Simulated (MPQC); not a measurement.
# singlet BHCl+, step by step

Wanted: the energy (singlet BHCl+, UBHLYP/pcseg-1), then the energy (doublet BHCl, UBHLYP/aug-pcseg-0), then a single-point energy (singlet BHCl+, UBHLYP/aug-pcseg-0), then the energy (doublet BHCl, UBHLYP/aug-pcseg-1), then the energy (singlet BHCl+, UBHLYP/aug-pcseg-1), then the energy (doublet BHCl, UBHLYP/aug-pcseg-2), then the energy (singlet BHCl+, UBHLYP/aug-pcseg-2) of BClH. 

The calculation is run with MPQC 2.3.1.

1 further run of the same task is left out (set aside as unsound or not needed).

## (1) Starting point

The species is BHCl+ (3 atoms), meant as a singlet with charge +1. SMILES of the parent species: `[BH]Cl`. Geometry: relaxed at GFN2-xTB. That shape belongs to the parent species and isn't relaxed for this state.

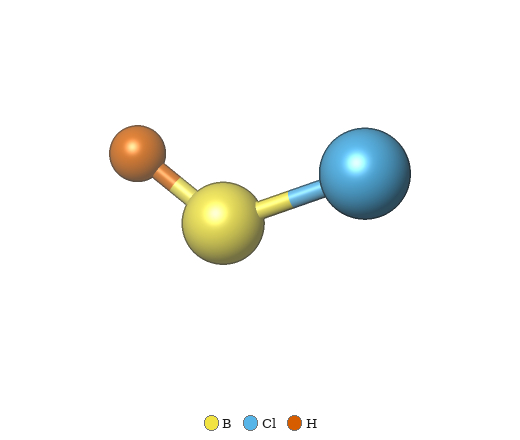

Viewed from a chosen angle; boron yellow, chlorine blue, hydrogen orange.

## (2) The energy at UBHLYP/pcseg-1 (run 1)

Contents of run.in:

```
% emacs should use -*- KeyVal -*- mode
molecule<Molecule>: (
   symmetry = c1
   unit = angstrom
   { atoms geometry } = {
      B  [ 0.065510    -0.473360    -0.022510 ]
      Cl [ 0.900690     0.828710     0.585190 ]
      H  [ -0.966200    -0.355340    -0.562680 ]
   }
)
basis<GaussianBasisSet>: (
   name = "pcseg-1"
   molecule = $:molecule
   basisdir = "."
   puream = yes
)
mpqc: (
   checkpoint = no
   savestate = no
   restart = no
   do_energy = yes
   do_gradient = no
   optimize = no
   mole<UKS>: (
      molecule = $:molecule
      basis = $:basis
      total_charge = 1
      multiplicity = 1
      memory = 1000000000
      print_evals = yes
      print_npa = yes
      maxiter = 70
      value_accuracy = 1e-08
      functional<SumDenFunctional>: (
         a0 = 0.5
         coefs = [ 0.5 0.5 1 ]
         funcs: [ <SlaterXFunctional>: () <Becke88XFunctional>: () <LYPCFunctional>: () ]
      )
      integrator<RadialAngularIntegrator>: ( grid = fine )
      guess_wavefunction<UHF>: (
         molecule = $:molecule
         total_charge = 1
         multiplicity = 1
         memory = 1000000000
         value_accuracy = 1e-3
         basis<GaussianBasisSet>: (
            name = "3-21G"
            molecule = $:molecule
         )
      )
   )
)
```

The basis set pcseg-1 is read from a file made from the Basis Set Exchange's data (not shown).

Launch:

```sh
mpqc run.in > run.out
```

The program printed:

```text
MPQC: Massively Parallel Quantum Chemistry
[...]
      USCF::init: total charge = 1
[...]
      iter     1 energy = -481.1500153078 delta = 3.19186e-01
[...]
  Integrated electron density error = 0.000594211738
  iter     1 energy = -485.1772132342 delta = 2.38641e-01
  Integrated electron density error = 0.000637865386
  iter     2 energy = -485.2259839331 delta = 1.06981e-02
[...]
  Integrated electron density error = -0.000000353918
  iter    19 energy = -485.2293211147 delta = 1.17217e-07
  Integrated electron density error = -0.000000353916
  iter    20 energy = -485.2293211147 delta = 6.37924e-08
  Integrated electron density error = -0.000000353914
  iter    21 energy = -485.2293211157 delta = 2.98720e-08
  Integrated electron density error = -0.000000353914
  iter    22 energy = -485.2293211157 delta = 1.32860e-08
[...]
  <S^2>      = -0.000000
  total scf energy = -485.2293211157
Value of the MolecularEnergy: -485.2293211157
[...]
        symmetry = c1
[...]
        nbasis = 37
[...]
      nalpha = 11
      nbeta = 11
[...]
```

It took 4.8 s on 1 thread of Arm Neoverse V2, shared host; peak memory 0.081 GiB.

## (3) Doublet neutral BHCl: a single-point energy at UBHLYP/aug-pcseg-0 (run 2)

Edit run.in of step 2 so:

```diff
@@ -11,3 +11,3 @@
 basis<GaussianBasisSet>: (
-   name = "pcseg-1"
+   name = "aug-pcseg-0"
    molecule = $:molecule
@@ -26,4 +26,4 @@
       basis = $:basis
-      total_charge = 1
-      multiplicity = 1
+      total_charge = 0
+      multiplicity = 2
       memory = 1000000000
@@ -41,4 +41,4 @@
          molecule = $:molecule
-         total_charge = 1
-         multiplicity = 1
+         total_charge = 0
+         multiplicity = 2
          memory = 1000000000
```

The basis set aug-pcseg-0 is read from a file made from the Basis Set Exchange's data (not shown).

Launch:

```sh
mpqc run.in > run.out
```

The program printed:

```text
MPQC: Massively Parallel Quantum Chemistry
[...]
      USCF::init: total charge = 0
[...]
      iter     1 energy = -481.6518632406 delta = 3.24983e-01
[...]
  Integrated electron density error = 0.000431458009
  iter     1 energy = -484.9359548936 delta = 2.67500e-01
  Integrated electron density error = 0.000408709325
  iter     2 energy = -484.9551522943 delta = 2.38113e-02
[...]
  Integrated electron density error = -0.000000924633
  iter    18 energy = -484.9557254721 delta = 4.43110e-08
  Integrated electron density error = -0.000000924632
  iter    19 energy = -484.9557254721 delta = 2.96422e-08
  Integrated electron density error = -0.000000924632
  iter    20 energy = -484.9557254721 delta = 1.95115e-08
  Integrated electron density error = -0.000000924632
  iter    21 energy = -484.9557254723 delta = 1.18116e-08
[...]
  <S^2>      = 0.751490
  total scf energy = -484.9557254723
Value of the MolecularEnergy: -484.9557254723
[...]
        symmetry = c1
[...]
        nbasis = 33
[...]
      nalpha = 12
      nbeta = 11
[...]
```

Run time: 4.2 s. Hardware: 1 thread of Arm Neoverse V2, shared host; peak memory 0.081 GiB.

## (4) The energy at UBHLYP/aug-pcseg-0 (run 3)

Edit run.in of step 3 so:

```diff
@@ -26,4 +26,4 @@
       basis = $:basis
-      total_charge = 0
-      multiplicity = 2
+      total_charge = 1
+      multiplicity = 1
       memory = 1000000000
@@ -41,4 +41,4 @@
          molecule = $:molecule
-         total_charge = 0
-         multiplicity = 2
+         total_charge = 1
+         multiplicity = 1
          memory = 1000000000
```

The basis set aug-pcseg-0 is read from a file made from the Basis Set Exchange's data (not shown).

Launch:

```sh
mpqc run.in > run.out
```

The program printed:

```text
MPQC: Massively Parallel Quantum Chemistry
[...]
      USCF::init: total charge = 1
[...]
      iter     1 energy = -481.1500153078 delta = 3.19186e-01
[...]
  Integrated electron density error = 0.000469580582
  iter     1 energy = -484.5995289472 delta = 2.66090e-01
  Integrated electron density error = 0.000449930160
  iter     2 energy = -484.6213744486 delta = 2.59450e-02
[...]
  Integrated electron density error = -0.000000923140
  iter    17 energy = -484.6222242776 delta = 9.69883e-08
  Integrated electron density error = -0.000000923140
  iter    18 energy = -484.6222242776 delta = 6.30361e-08
  Integrated electron density error = -0.000000923143
  iter    19 energy = -484.6222242776 delta = 3.53557e-08
  Integrated electron density error = -0.000000923144
  iter    20 energy = -484.6222242776 delta = 1.75928e-08
[...]
  <S^2>      = -0.000000
  total scf energy = -484.6222242776
Value of the MolecularEnergy: -484.6222242776
[...]
        symmetry = c1
[...]
        nbasis = 33
[...]
      nalpha = 11
      nbeta = 11
[...]
```

Run time: 3.9 s. Hardware: 1 thread of Arm Neoverse V2, shared host; peak memory 0.081 GiB.

Runs 4 to 6 aren't shown in full; the table further down has their settings and results.

## (5) The energy at UBHLYP/aug-pcseg-2 (run 7)

Edit run.in of step 4 so:

```diff
@@ -11,3 +11,3 @@
 basis<GaussianBasisSet>: (
-   name = "aug-pcseg-0"
+   name = "aug-pcseg-2"
    molecule = $:molecule
```

The basis set aug-pcseg-2 is read from a file made from the Basis Set Exchange's data (not shown).

Launch:

```sh
mpqc run.in > run.out
```

The program printed:

```text
MPQC: Massively Parallel Quantum Chemistry
[...]
      USCF::init: total charge = 1
[...]
      iter     1 energy = -481.1500153078 delta = 3.19186e-01
[...]
  Integrated electron density error = 0.000515098160
  iter     1 energy = -484.9760312231 delta = 6.83932e-02
  Integrated electron density error = 0.000560026586
  iter     2 energy = -485.2841159618 delta = 1.86719e-02
[...]
  Integrated electron density error = -0.000000254870
  iter    16 energy = -485.2901719248 delta = 1.81342e-07
  Integrated electron density error = -0.000000254884
  iter    17 energy = -485.2901719248 delta = 8.40229e-08
  Integrated electron density error = -0.000000254878
  iter    18 energy = -485.2901719248 delta = 4.59903e-08
  Integrated electron density error = -0.000000254878
  iter    19 energy = -485.2901719248 delta = 1.78706e-08
[...]
  <S^2>      = -0.000000
  total scf energy = -485.2901719248
Value of the MolecularEnergy: -485.2901719248
[...]
        symmetry = c1
[...]
        nbasis = 119
[...]
      nalpha = 11
      nbeta = 11
[...]
```

Wall time 69 s (1 thread of Arm Neoverse V2, shared host); peak memory 0.56 GiB.

## (6) Overview of the runs

```tsv
run	level	partner	energy (Eh)	wall time
1	UBHLYP/pcseg-1	cation	-485.229321	4.8 s
2	UBHLYP/aug-pcseg-0	base	-484.955725	4.2 s
3	UBHLYP/aug-pcseg-0	cation	-484.622224	3.9 s
4	UBHLYP/aug-pcseg-1	base	-485.555286	14 s
5	UBHLYP/aug-pcseg-1	cation	-485.233827	14 s
6	UBHLYP/aug-pcseg-2	base	-485.610535	80 s
7	UBHLYP/aug-pcseg-2	cation	-485.290172	69 s
```

## (7) Results

| quantity | value |
| --- | --- |
| run 7, UBHLYP/aug-pcseg-2: total energy | -485.29017 Eh |
| vertical ionisation energy (to the singlet cation), UBHLYP/aug-pcseg-0 | 9.075 eV |
| vertical ionisation energy (to the singlet cation), UBHLYP/aug-pcseg-1 | 8.747 eV |
| vertical ionisation energy (to the singlet cation), UBHLYP/aug-pcseg-2 | 8.718 eV |

At UBHLYP/aug-pcseg-0: removing an electron at fixed nuclei costs 9.08 eV (876 kJ/mol). Only the singlet of the ionised species was computed; a triplet could lie lower. At UBHLYP/aug-pcseg-1: removing an electron at fixed nuclei costs 8.75 eV (202 kcal/mol). At UBHLYP/aug-pcseg-2: the vertical ionisation energy comes to 8.72 eV (841 kJ/mol). All runs together took 3.2 min, the longest 80 s.
